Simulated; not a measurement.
## BH4: molecular dynamics (part 1 of 5)

System: BH4, multiplicity 2.
Method: UKS BHLYP/def2-SVP.

It belongs to a series of runs on one base structure; here: dynamics from the highest image of the converged band. Figures and captions count atoms from 1; the log counts them from 0 in places.

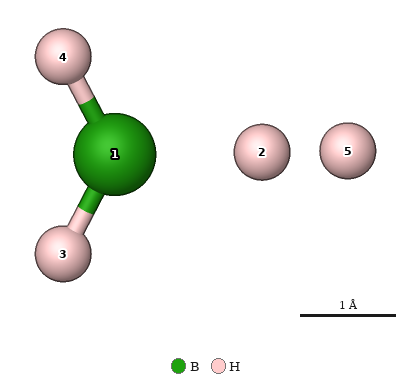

**Figure 1.** The starting structure (ball-and-stick view, seen at a tilt; atoms are numbered from 1 in the order of the input).

## Input
```yaml
crystal:
  periodic: [false, false, false]
  atoms:
    - { symbol: B, position_ang: [0.0, -0.000777, -0.05517] }
    - { symbol: H, position_ang: [0.0, -0.000896, 1.499315] }
    - { symbol: H, position_ang: [1.063738, 0.000438, -0.599151] }
    - { symbol: H, position_ang: [-1.063738, 0.000438, -0.599151] }
    - { symbol: H, position_ang: [-1.0e-06, 0.000798, 2.404155] }
magnetization:
  spin_polarized: true
  initial_magnetization: 1
basis:
  gaussian: { orbitals: def2-SVP }
hamiltonian:
  xc: { name: BHLYP }
md:
  timestep: 0.5
  n_steps: 200
  ensemble: nve
  temperature: 100.0
  initial_velocities: maxwell_boltzmann
  seed: 11002
```

Launched with:
```bash
dft run input.yaml --threads 1 --pin off --max-ram 2048MiB --backend cpu --events-out ev --progress --plain --runs-dir out
```

## Log
```
Engine: dft, aarch64-unknown-linux-gnu
Functional definition: BHLYP
  parameter a = 0.5
  exchange = (1 - a)*b88_x + a*exact_x
  correlation = lyp_c
381 factors; integrals over basis functions are off by at most 4.0e-4 eV
mean field evaluation 1: about -735.7344 eV, gradient 5.0e0 eV
mean field evaluation 2: about -735.9855 eV, gradient 1.5e0 eV
mean field evaluation 4: about -736.0170 eV, gradient 2.0e-1 eV
mean field evaluation 8: about -736.0168 eV, gradient 2.8e-3 eV
mean field evaluation 16: about -736.0168 eV, gradient 2.3e-5 eV
mean field -736.01679319 eV, -27.0481182596 hartree, gradient 2.3e-5 eV, S^2 0.762388; 2 other end points of the search recorded, 0 dependent functions left out
the calculation of the forces begins
reference -736.01693653 eV, -27.0481235274 hartree; 5, 4 occupied and 29, 30 virtual orbitals, 381 factors
md step     0: t =     0.00 fs  T =   100.0 K  F+E_penalty+E_count = -736.01679319 eV  E_kin = 0.038778 eV  conserved = -735.97801519 eV  (38 SCF iters)
these checks for a lower state are left out or cut short: starts, cluster_reference, orbital_swaps, neighbouring_geometries, increment
381 factors; integrals over basis functions are off by at most 4.2e-4 eV
mean field -736.01504602 eV, -27.0480540523 hartree, gradient 1.8e-5 eV, S^2 0.762278; 0 other end points of the search recorded, 0 dependent functions left out
the calculation of the forces begins
reference -736.01518937 eV, -27.0480593204 hartree; 5, 4 occupied and 29, 30 virtual orbitals, 381 factors
md step     1: t =     0.50 fs  T =    95.6 K  F+E_penalty+E_count = -736.01504602 eV  E_kin = 0.037069 eV  conserved = -735.97797739 eV  (26 SCF iters)
[... from here on the SCF iterations and repeated set-up lines of each step are left out, up to the last step ...]
md step     2: t =     1.00 fs  T =    83.4 K  F+E_penalty+E_count = -736.01022627 eV  E_kin = 0.032329 eV  conserved = -735.97789708 eV  (26 SCF iters)
md step     3: t =     1.50 fs  T =    66.4 K  F+E_penalty+E_count = -736.00356222 eV  E_kin = 0.025765 eV  conserved = -735.97779682 eV  (26 SCF iters)
md step     4: t =     2.00 fs  T =    48.8 K  F+E_penalty+E_count = -735.99661281 eV  E_kin = 0.018912 eV  conserved = -735.97770047 eV  (26 SCF iters)
md step     5: t =     2.50 fs  T =    34.2 K  F+E_penalty+E_count = -735.99088941 eV  E_kin = 0.013261 eV  conserved = -735.97762832 eV  (25 SCF iters)
md step     6: t =     3.00 fs  T =    25.6 K  F+E_penalty+E_count = -735.98752982 eV  E_kin = 0.009936 eV  conserved = -735.97759402 eV  (24 SCF iters)
md step     7: t =     3.50 fs  T =    24.4 K  F+E_penalty+E_count = -735.98707738 eV  E_kin = 0.009474 eV  conserved = -735.97760291 eV  (24 SCF iters)
md step     8: t =     4.00 fs  T =    30.3 K  F+E_penalty+E_count = -735.98939314 eV  E_kin = 0.011741 eV  conserved = -735.97765180 eV  (25 SCF iters)
md step     9: t =     4.50 fs  T =    41.2 K  F+E_penalty+E_count = -735.99370605 eV  E_kin = 0.015976 eV  conserved = -735.97772983 eV  (26 SCF iters)
md step    10: t =     5.00 fs  T =    54.1 K  F+E_penalty+E_count = -735.99878831 eV  E_kin = 0.020968 eV  conserved = -735.97782010 eV  (27 SCF iters)
md step    11: t =     5.50 fs  T =    65.3 K  F+E_penalty+E_count = -736.00322873 eV  E_kin = 0.025327 eV  conserved = -735.97790189 eV  (27 SCF iters)
md step    12: t =     6.00 fs  T =    71.7 K  F+E_penalty+E_count = -736.00576478 eV  E_kin = 0.027811 eV  conserved = -735.97795389 eV  (27 SCF iters)
md step    13: t =     6.50 fs  T =    71.3 K  F+E_penalty+E_count = -736.00561912 eV  E_kin = 0.027660 eV  conserved = -735.97795874 eV  (27 SCF iters)
md step    14: t =     7.00 fs  T =    64.1 K  F+E_penalty+E_count = -736.00276622 eV  E_kin = 0.024857 eV  conserved = -735.97790875 eV  (27 SCF iters)
md step    15: t =     7.50 fs  T =    52.2 K  F+E_penalty+E_count = -735.99804007 eV  E_kin = 0.020229 eV  conserved = -735.97781134 eV  (27 SCF iters)
md step    16: t =     8.00 fs  T =    39.5 K  F+E_penalty+E_count = -735.99300355 eV  E_kin = 0.015313 eV  conserved = -735.97769088 eV  (27 SCF iters)
md step    17: t =     8.50 fs  T =    30.9 K  F+E_penalty+E_count = -735.98955889 eV  E_kin = 0.011975 eV  conserved = -735.97758352 eV  (27 SCF iters)
md step    18: t =     9.00 fs  T =    30.6 K  F+E_penalty+E_count = -735.98938480 eV  E_kin = 0.011860 eV  conserved = -735.97752458 eV  (27 SCF iters)
md step    19: t =     9.50 fs  T =    40.9 K  F+E_penalty+E_count = -735.99339416 eV  E_kin = 0.015861 eV  conserved = -735.97753335 eV  (25 SCF iters)
md step    20: t =    10.00 fs  T =    61.5 K  F+E_penalty+E_count = -736.00144217 eV  E_kin = 0.023839 eV  conserved = -735.97760337 eV  (27 SCF iters)
md step    21: t =    10.50 fs  T =    89.5 K  F+E_penalty+E_count = -736.01242787 eV  E_kin = 0.034723 eV  conserved = -735.97770447 eV  (25 SCF iters)
md step    22: t =    11.00 fs  T =   121.1 K  F+E_penalty+E_count = -736.02475768 eV  E_kin = 0.046962 eV  conserved = -735.97779576 eV  (26 SCF iters)
md step    23: t =    11.50 fs  T =   152.5 K  F+E_penalty+E_count = -736.03697813 eV  E_kin = 0.059136 eV  conserved = -735.97784189 eV  (27 SCF iters)
md step    24: t =    12.00 fs  T =   181.8 K  F+E_penalty+E_count = -736.04833135 eV  E_kin = 0.070506 eV  conserved = -735.97782507 eV  (27 SCF iters)
md step    25: t =    12.50 fs  T =   209.7 K  F+E_penalty+E_count = -736.05904782 eV  E_kin = 0.081299 eV  conserved = -735.97774905 eV  (25 SCF iters)
md step    26: t =    13.00 fs  T =   239.0 K  F+E_penalty+E_count = -736.07030993 eV  E_kin = 0.092673 eV  conserved = -735.97763687 eV  (26 SCF iters)
md step    27: t =    13.50 fs  T =   274.4 K  F+E_penalty+E_count = -736.08391818 eV  E_kin = 0.106393 eV  conserved = -735.97752559 eV  (25 SCF iters)
md step    28: t =    14.00 fs  T =   320.5 K  F+E_penalty+E_count = -736.10173956 eV  E_kin = 0.124278 eV  conserved = -735.97746152 eV  (26 SCF iters)
md step    29: t =    14.50 fs  T =   380.4 K  F+E_penalty+E_count = -736.12501979 eV  E_kin = 0.147524 eV  conserved = -735.97749537 eV  (25 SCF iters)
md step    30: t =    15.00 fs  T =   453.8 K  F+E_penalty+E_count = -736.15364114 eV  E_kin = 0.175967 eV  conserved = -735.97767457 eV  (23 SCF iters)
md step    31: t =    15.50 fs  T =   534.9 K  F+E_penalty+E_count = -736.18544818 eV  E_kin = 0.207420 eV  conserved = -735.97802803 eV  (23 SCF iters)
md step    32: t =    16.00 fs  T =   612.0 K  F+E_penalty+E_count = -736.21587498 eV  E_kin = 0.237335 eV  conserved = -735.97853988 eV  (24 SCF iters)
md step    33: t =    16.50 fs  T =   668.3 K  F+E_penalty+E_count = -736.23826022 eV  E_kin = 0.259143 eV  conserved = -735.97911734 eV  (24 SCF iters)
md step    34: t =    17.00 fs  T =   685.3 K  F+E_penalty+E_count = -736.24530758 eV  E_kin = 0.265735 eV  conserved = -735.97957248 eV  (23 SCF iters)
md step    35: t =    17.50 fs  T =   650.5 K  F+E_penalty+E_count = -736.23190756 eV  E_kin = 0.252252 eV  conserved = -735.97965578 eV  (23 SCF iters)
md step    36: t =    18.00 fs  T =   566.2 K  F+E_penalty+E_count = -736.19874389 eV  E_kin = 0.219568 eV  conserved = -735.97917574 eV  (23 SCF iters)
md step    37: t =    18.50 fs  T =   455.6 K  F+E_penalty+E_count = -736.15484806 eV  E_kin = 0.176663 eV  conserved = -735.97818485 eV  (22 SCF iters)
md step    38: t =    19.00 fs  T =   359.3 K  F+E_penalty+E_count = -736.11643363 eV  E_kin = 0.139344 eV  conserved = -735.97708930 eV  (22 SCF iters)
md step    39: t =    19.50 fs  T =   320.2 K  F+E_penalty+E_count = -736.10064877 eV  E_kin = 0.124168 eV  conserved = -735.97648048 eV  (22 SCF iters)
md step    40: t =    20.00 fs  T =   361.5 K  F+E_penalty+E_count = -736.11688442 eV  E_kin = 0.140172 eV  conserved = -735.97671212 eV  (22 SCF iters)
md step    41: t =    20.50 fs  T =   474.6 K  F+E_penalty+E_count = -736.16165509 eV  E_kin = 0.184042 eV  conserved = -735.97761325 eV  (22 SCF iters)
md step    42: t =    21.00 fs  T =   625.0 K  F+E_penalty+E_count = -736.22103591 eV  E_kin = 0.242376 eV  conserved = -735.97865943 eV  (22 SCF iters)
md step    43: t =    21.50 fs  T =   770.9 K  F+E_penalty+E_count = -736.27831998 eV  E_kin = 0.298927 eV  conserved = -735.97939324 eV  (23 SCF iters)
md step    44: t =    22.00 fs  T =   880.2 K  F+E_penalty+E_count = -736.32099159 eV  E_kin = 0.341330 eV  conserved = -735.97966159 eV  (23 SCF iters)
md step    45: t =    22.50 fs  T =   938.3 K  F+E_penalty+E_count = -736.34342746 eV  E_kin = 0.363871 eV  conserved = -735.97955639 eV  (23 SCF iters)
md step    46: t =    23.00 fs  T =   945.5 K  F+E_penalty+E_count = -736.34589857 eV  E_kin = 0.366655 eV  conserved = -735.97924385 eV  (23 SCF iters)
md step    47: t =    23.50 fs  T =   911.3 K  F+E_penalty+E_count = -736.33223798 eV  E_kin = 0.353385 eV  conserved = -735.97885300 eV  (23 SCF iters)
md step    48: t =    24.00 fs  T =   849.5 K  F+E_penalty+E_count = -736.30787573 eV  E_kin = 0.329423 eV  conserved = -735.97845254 eV  (23 SCF iters)
md step    49: t =    24.50 fs  T =   775.2 K  F+E_penalty+E_count = -736.27869402 eV  E_kin = 0.300621 eV  conserved = -735.97807263 eV  (23 SCF iters)
md step    50: t =    25.00 fs  T =   703.3 K  F+E_penalty+E_count = -736.25045126 eV  E_kin = 0.272720 eV  conserved = -735.97773111 eV  (23 SCF iters)
md step    51: t =    25.50 fs  T =   647.2 K  F+E_penalty+E_count = -736.22841607 eV  E_kin = 0.250969 eV  conserved = -735.97744712 eV  (23 SCF iters)
md step    52: t =    26.00 fs  T =   618.3 K  F+E_penalty+E_count = -736.21700828 eV  E_kin = 0.239764 eV  conserved = -735.97724407 eV  (22 SCF iters)
md step    53: t =    26.50 fs  T =   624.7 K  F+E_penalty+E_count = -736.21939461 eV  E_kin = 0.242246 eV  conserved = -735.97714897 eV  (22 SCF iters)
md step    54: t =    27.00 fs  T =   670.1 K  F+E_penalty+E_count = -736.23705248 eV  E_kin = 0.259863 eV  conserved = -735.97718992 eV  (23 SCF iters)
md step    55: t =    27.50 fs  T =   752.9 K  F+E_penalty+E_count = -736.26933903 eV  E_kin = 0.291946 eV  conserved = -735.97739270 eV  (23 SCF iters)
md step    56: t =    28.00 fs  T =   864.8 K  F+E_penalty+E_count = -736.31312495 eV  E_kin = 0.335352 eV  conserved = -735.97777291 eV  (23 SCF iters)
md step    57: t =    28.50 fs  T =   991.0 K  F+E_penalty+E_count = -736.36261511 eV  E_kin = 0.384292 eV  conserved = -735.97832277 eV  (23 SCF iters)
md step    58: t =    29.00 fs  T =  1110.4 K  F+E_penalty+E_count = -736.40956718 eV  E_kin = 0.430577 eV  conserved = -735.97899052 eV  (23 SCF iters)
md step    59: t =    29.50 fs  T =  1198.0 K  F+E_penalty+E_count = -736.44422256 eV  E_kin = 0.464568 eV  conserved = -735.97965440 eV  (22 SCF iters)
md step    60: t =    30.00 fs  T =  1230.6 K  F+E_penalty+E_count = -736.45730824 eV  E_kin = 0.477200 eV  conserved = -735.98010808 eV  (22 SCF iters)
md step    61: t =    30.50 fs  T =  1194.3 K  F+E_penalty+E_count = -736.44322869 eV  E_kin = 0.463128 eV  conserved = -735.98010041 eV  (21 SCF iters)
md step    62: t =    31.00 fs  T =  1094.1 K  F+E_penalty+E_count = -736.40374317 eV  E_kin = 0.424280 eV  conserved = -735.97946270 eV  (21 SCF iters)
md step    63: t =    31.50 fs  T =   958.9 K  F+E_penalty+E_count = -736.35014999 eV  E_kin = 0.371850 eV  conserved = -735.97830046 eV  (21 SCF iters)
md step    64: t =    32.00 fs  T =   835.9 K  F+E_penalty+E_count = -736.30124505 eV  E_kin = 0.324154 eV  conserved = -735.97709131 eV  (21 SCF iters)
md step    65: t =    32.50 fs  T =   772.2 K  F+E_penalty+E_count = -736.27593289 eV  E_kin = 0.299460 eV  conserved = -735.97647318 eV  (21 SCF iters)
md step    66: t =    33.00 fs  T =   791.7 K  F+E_penalty+E_count = -736.28380130 eV  E_kin = 0.307022 eV  conserved = -735.97677898 eV  (20 SCF iters)
md step    67: t =    33.50 fs  T =   883.2 K  F+E_penalty+E_count = -736.32026723 eV  E_kin = 0.342499 eV  conserved = -735.97776843 eV  (21 SCF iters)
md step    68: t =    34.00 fs  T =  1008.7 K  F+E_penalty+E_count = -736.37001276 eV  E_kin = 0.391151 eV  conserved = -735.97886194 eV  (21 SCF iters)
md step    69: t =    34.50 fs  T =  1124.1 K  F+E_penalty+E_count = -736.41550367 eV  E_kin = 0.435914 eV  conserved = -735.97958959 eV  (21 SCF iters)
md step    70: t =    35.00 fs  T =  1197.7 K  F+E_penalty+E_count = -736.44423854 eV  E_kin = 0.464432 eV  conserved = -735.97980698 eV  (21 SCF iters)
md step    71: t =    35.50 fs  T =  1216.6 K  F+E_penalty+E_count = -736.45137356 eV  E_kin = 0.471759 eV  conserved = -735.97961440 eV  (21 SCF iters)
md step    72: t =    36.00 fs  T =  1184.7 K  F+E_penalty+E_count = -736.43858230 eV  E_kin = 0.459392 eV  conserved = -735.97919075 eV  (21 SCF iters)
md step    73: t =    36.50 fs  T =  1116.1 K  F+E_penalty+E_count = -736.41148584 eV  E_kin = 0.432794 eV  conserved = -735.97869201 eV  (22 SCF iters)
md step    74: t =    37.00 fs  T =  1029.0 K  F+E_penalty+E_count = -736.37724684 eV  E_kin = 0.399025 eV  conserved = -735.97822204 eV  (21 SCF iters)
md step    75: t =    37.50 fs  T =   941.4 K  F+E_penalty+E_count = -736.34287409 eV  E_kin = 0.365037 eV  conserved = -735.97783737 eV  (21 SCF iters)
md step    76: t =    38.00 fs  T =   868.2 K  F+E_penalty+E_count = -736.31423871 eV  E_kin = 0.336679 eV  conserved = -735.97755967 eV  (22 SCF iters)
md step    77: t =    38.50 fs  T =   820.7 K  F+E_penalty+E_count = -736.29563917 eV  E_kin = 0.318249 eV  conserved = -735.97739013 eV  (21 SCF iters)
md step    78: t =    39.00 fs  T =   805.6 K  F+E_penalty+E_count = -736.28970393 eV  E_kin = 0.312379 eV  conserved = -735.97732454 eV  (21 SCF iters)
md step    79: t =    39.50 fs  T =   825.3 K  F+E_penalty+E_count = -736.29740870 eV  E_kin = 0.320044 eV  conserved = -735.97736483 eV  (21 SCF iters)
md step    80: t =    40.00 fs  T =   878.1 K  F+E_penalty+E_count = -736.31803653 eV  E_kin = 0.340514 eV  conserved = -735.97752249 eV  (21 SCF iters)
md step    81: t =    40.50 fs  T =   957.3 K  F+E_penalty+E_count = -736.34902928 eV  E_kin = 0.371217 eV  conserved = -735.97781206 eV  (22 SCF iters)
md step    82: t =    41.00 fs  T =  1051.1 K  F+E_penalty+E_count = -736.38582898 eV  E_kin = 0.407593 eV  conserved = -735.97823552 eV  (21 SCF iters)
md step    83: t =    41.50 fs  T =  1142.9 K  F+E_penalty+E_count = -736.42195044 eV  E_kin = 0.443192 eV  conserved = -735.97875864 eV  (21 SCF iters)
md step    84: t =    42.00 fs  T =  1212.9 K  F+E_penalty+E_count = -736.44962594 eV  E_kin = 0.470338 eV  conserved = -735.97928841 eV  (21 SCF iters)
md step    85: t =    42.50 fs  T =  1242.1 K  F+E_penalty+E_count = -736.46134599 eV  E_kin = 0.481680 eV  conserved = -735.97966607 eV  (21 SCF iters)
md step    86: t =    43.00 fs  T =  1218.9 K  F+E_penalty+E_count = -736.45235157 eV  E_kin = 0.472664 eV  conserved = -735.97968799 eV  (21 SCF iters)
md step    87: t =    43.50 fs  T =  1145.7 K  F+E_penalty+E_count = -736.42352694 eV  E_kin = 0.444298 eV  conserved = -735.97922880 eV  (21 SCF iters)
md step    88: t =    44.00 fs  T =  1043.6 K  F+E_penalty+E_count = -736.38305495 eV  E_kin = 0.404685 eV  conserved = -735.97837006 eV  (21 SCF iters)
md step    89: t =    44.50 fs  T =   947.4 K  F+E_penalty+E_count = -736.34486294 eV  E_kin = 0.367395 eV  conserved = -735.97746841 eV  (21 SCF iters)
md step    90: t =    45.00 fs  T =   892.6 K  F+E_penalty+E_count = -736.32311159 eV  E_kin = 0.346115 eV  conserved = -735.97699639 eV  (21 SCF iters)
md step    91: t =    45.50 fs  T =   897.4 K  F+E_penalty+E_count = -736.32520379 eV  E_kin = 0.347997 eV  conserved = -735.97720694 eV  (21 SCF iters)
md step    92: t =    46.00 fs  T =   954.6 K  F+E_penalty+E_count = -736.34809174 eV  E_kin = 0.370158 eV  conserved = -735.97793347 eV  (21 SCF iters)
md step    93: t =    46.50 fs  T =  1036.5 K  F+E_penalty+E_count = -736.38066592 eV  E_kin = 0.401922 eV  conserved = -735.97874403 eV  (21 SCF iters)
md step    94: t =    47.00 fs  T =  1111.0 K  F+E_penalty+E_count = -736.41009397 eV  E_kin = 0.430823 eV  conserved = -735.97927087 eV  (22 SCF iters)
md step    95: t =    47.50 fs  T =  1155.4 K  F+E_penalty+E_count = -736.42744045 eV  E_kin = 0.448047 eV  conserved = -735.97939374 eV  (21 SCF iters)
md step    96: t =    48.00 fs  T =  1161.9 K  F+E_penalty+E_count = -736.42977123 eV  E_kin = 0.450572 eV  conserved = -735.97919929 eV  (21 SCF iters)
md step    97: t =    48.50 fs  T =  1135.3 K  F+E_penalty+E_count = -736.41911434 eV  E_kin = 0.440262 eV  conserved = -735.97885220 eV  (21 SCF iters)
md step    98: t =    49.00 fs  T =  1087.2 K  F+E_penalty+E_count = -736.40008591 eV  E_kin = 0.421589 eV  conserved = -735.97849711 eV  (21 SCF iters)
md step    99: t =    49.50 fs  T =  1030.1 K  F+E_penalty+E_count = -736.37768751 eV  E_kin = 0.399472 eV  conserved = -735.97821600 eV  (21 SCF iters)
md step   100: t =    50.00 fs  T =   974.7 K  F+E_penalty+E_count = -736.35599057 eV  E_kin = 0.377965 eV  conserved = -735.97802556 eV  (21 SCF iters)
md step   101: t =    50.50 fs  T =   928.1 K  F+E_penalty+E_count = -736.33779319 eV  E_kin = 0.359893 eV  conserved = -735.97790063 eV  (21 SCF iters)
md step   102: t =    51.00 fs  T =   895.1 K  F+E_penalty+E_count = -736.32492401 eV  E_kin = 0.347116 eV  conserved = -735.97780792 eV  (22 SCF iters)
md step   103: t =    51.50 fs  T =   879.3 K  F+E_penalty+E_count = -736.31869690 eV  E_kin = 0.340963 eV  conserved = -735.97773354 eV  (22 SCF iters)
md step   104: t =    52.00 fs  T =   883.0 K  F+E_penalty+E_count = -736.32010598 eV  E_kin = 0.342414 eV  conserved = -735.97769248 eV  (21 SCF iters)
md step   105: t =    52.50 fs  T =   907.5 K  F+E_penalty+E_count = -736.32961127 eV  E_kin = 0.351891 eV  conserved = -735.97772004 eV  (21 SCF iters)
md step   106: t =    53.00 fs  T =   951.0 K  F+E_penalty+E_count = -736.34663252 eV  E_kin = 0.368779 eV  conserved = -735.97785355 eV  (21 SCF iters)
md step   107: t =    53.50 fs  T =  1008.1 K  F+E_penalty+E_count = -736.36902867 eV  E_kin = 0.390918 eV  conserved = -735.97811044 eV  (21 SCF iters)
md step   108: t =    54.00 fs  T =  1068.7 K  F+E_penalty+E_count = -736.39289568 eV  E_kin = 0.414427 eV  conserved = -735.97846819 eV  (21 SCF iters)
md step   109: t =    54.50 fs  T =  1119.5 K  F+E_penalty+E_count = -736.41298589 eV  E_kin = 0.434136 eV  conserved = -735.97884996 eV  (20 SCF iters)
md step   110: t =    55.00 fs  T =  1147.1 K  F+E_penalty+E_count = -736.42393922 eV  E_kin = 0.444811 eV  conserved = -735.97912785 eV  (20 SCF iters)
md step   111: t =    55.50 fs  T =  1142.6 K  F+E_penalty+E_count = -736.42223278 eV  E_kin = 0.443073 eV  conserved = -735.97915997 eV  (21 SCF iters)
md step   112: t =    56.00 fs  T =  1107.2 K  F+E_penalty+E_count = -736.40823643 eV  E_kin = 0.429366 eV  conserved = -735.97887019 eV  (21 SCF iters)
md step   113: t =    56.50 fs  T =  1054.3 K  F+E_penalty+E_count = -736.38717091 eV  E_kin = 0.408834 eV  conserved = -735.97833722 eV  (21 SCF iters)
md step   114: t =    57.00 fs  T =  1005.5 K  F+E_penalty+E_count = -736.36771231 eV  E_kin = 0.389894 eV  conserved = -735.97781825 eV  (21 SCF iters)
md step   115: t =    57.50 fs  T =   981.2 K  F+E_penalty+E_count = -736.35810923 eV  E_kin = 0.380502 eV  conserved = -735.97760737 eV  (22 SCF iters)
md step   116: t =    58.00 fs  T =   990.2 K  F+E_penalty+E_count = -736.36182442 eV  E_kin = 0.383996 eV  conserved = -735.97782854 eV  (21 SCF iters)
md step   117: t =    58.50 fs  T =  1024.8 K  F+E_penalty+E_count = -736.37573116 eV  E_kin = 0.397399 eV  conserved = -735.97833238 eV  (21 SCF iters)
```

Cost: the BHLYP/def2-SVP dynamics run behind this (5 atoms in its input) took 1.8 min of wall time on one thread of Arm Neoverse V1, with a peak memory of 0.082 GiB. The host was shared with other jobs. The program was a development build.
